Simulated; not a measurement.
# C$_{2}$H$_{11}$B$_{2}$N: what the fields show

The calculation's input:

```
basis:
  gaussian:
    orbitals: def2-SVPD
crystal:
  periodic: [false, false, false]
  atoms:
    - {symbol: C, position_ang: [-0.705578, 2.093083, -1.482851]}
    - {symbol: C, position_ang: [-1.405636, -1.273925, -0.168562]}
    - {symbol: B, position_ang: [0.333621, 1.291006, -0.574959]}
    - {symbol: B, position_ang: [-0.039374, -0.502877, 0.125295]}
    - {symbol: N, position_ang: [0.805723, -0.098857, -1.136797]}
    - {symbol: H, position_ang: [-1.509829, 1.469543, -1.896994]}
    - {symbol: H, position_ang: [-1.184225, 2.905406, -0.922846]}
    - {symbol: H, position_ang: [-0.187206, 2.561460, -2.331487]}
    - {symbol: H, position_ang: [1.227001, 1.875929, -0.028340]}
    - {symbol: H, position_ang: [1.800384, -0.291280, -1.099816]}
    - {symbol: H, position_ang: [0.420607, -0.370262, -2.037222]}
    - {symbol: H, position_ang: [0.660215, -0.850205, 1.035795]}
    - {symbol: H, position_ang: [-0.348260, 0.766901, 0.466444]}
    - {symbol: H, position_ang: [-1.202835, -2.323423, -0.424874]}
    - {symbol: H, position_ang: [-1.991165, -0.844991, -0.993368]}
    - {symbol: H, position_ang: [-2.056106, -1.288490, 0.714191]}
hamiltonian:
  xc: pbe0
output: {forces: true, orbitals: {seedname: orbitals}}
```

Launched as:

```sh
dft run input.yaml --threads 2 --pin off --max-ram 4350MiB --events-out events.jsonl --progress --plain --runs-dir runs
```

Geometry: B3LYP/6-31G*.

Method: isolated molecule in a Gaussian basis; Kohn-Sham density functional theory, functional PBE0.

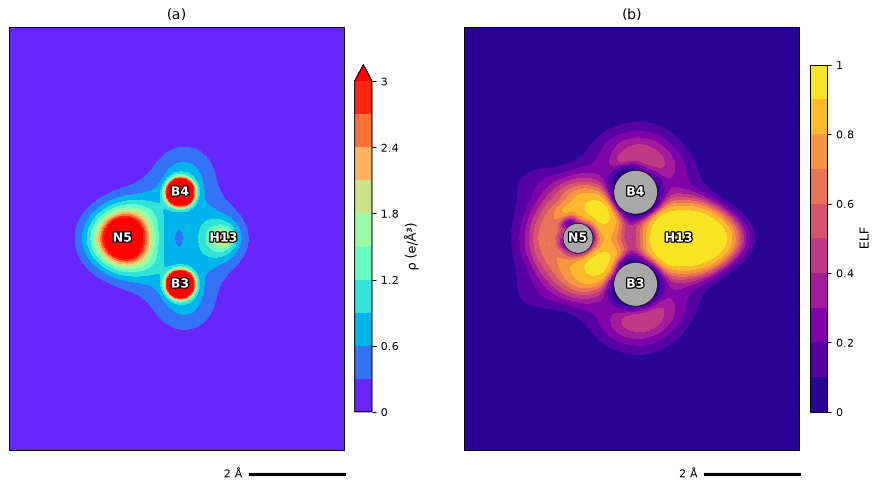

Figure 1. (a) electron density; (b) ELF on the plane of atoms B3, N5 and B4. Grey discs cover the atomic cores in the ELF map.

Question: What do the fields say about this system?

Answer:
- Atoms in the plane: B, N and H.
- B–N (1.57 Å): ρ is about 1.3 e/Å³ halfway; the ELF peaks at about 0.95 between the atoms (a shared but strongly polarised pair).

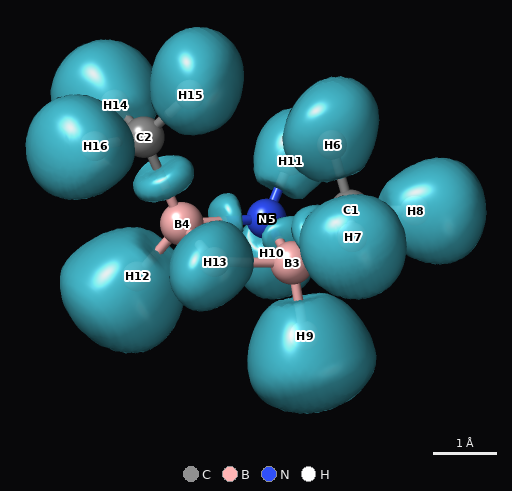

Figure 2. Isosurface of the ELF at 0.85 (cyan), seen at an oblique angle. Core shells and regions of very low density are left out.

Question: Identify the bonds, lone pairs and shells in this picture.

Answer: The ELF exceeds this value in two regions between bonded B–C atoms (shared pairs), two regions between bonded B–N atoms (shared pairs) and eleven regions around hydrogen nuclei.


 C–B (1.60 Å): the ELF peaks at about 1 between the atoms (a covalent bond).

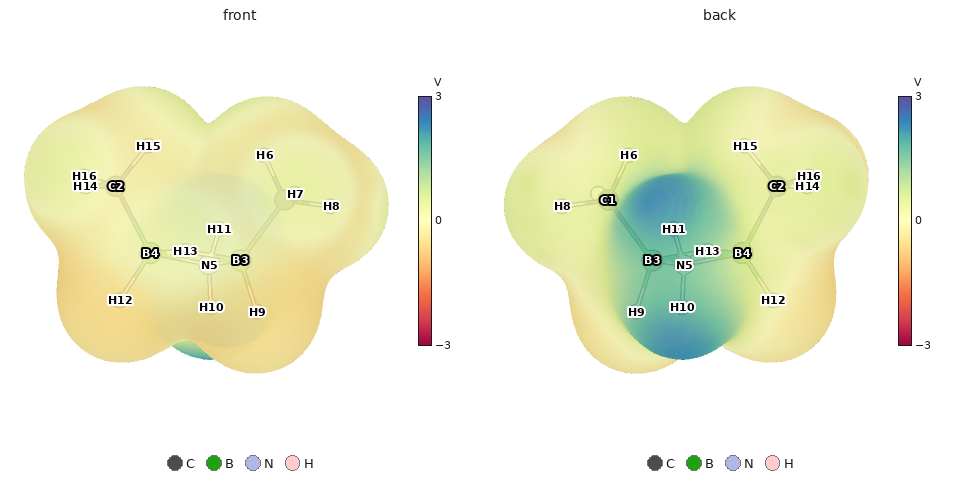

Figure 3. The molecular electrostatic potential painted on the density surface at 0.002 e/bohr³, seen from the front and from behind; the colour scale runs from red (negative) to blue (positive).

Question: Where is the surface potential most negative and most positive?

Answer: The most negative region (about −0.6 V, or −14 kcal/mol for a unit charge) lies over H9 and H12, the most positive (about +2.3 V, or +53 kcal/mol for a unit charge) over H10 and H11.

Question: How polar is the molecule by this calculation?

Answer: Its dipole moment is 2.45 D.

The run behind this (16 atoms in its input) took 6.6 s on 2 threads of Arm Neoverse V1. The host was shared with other jobs. The program was a development build.
